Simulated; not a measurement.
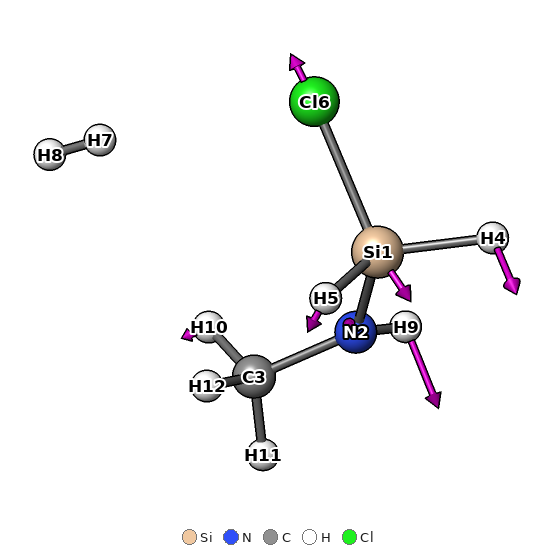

The arrows show one normal mode. Harmonic vibrations computed with RKS PBE0-D4/def2-TZVP at a stationary point of the same level.

> At what wavenumber does it lie?

518 cm⁻¹; it is mode 11 of 30 counted from the lowest.

The PBE0-D4/def2-TZVP vibrational analysis behind this (12 atoms in its input) took 2.1 min of wall time on 4 threads (processor not recorded). The program was a development build.
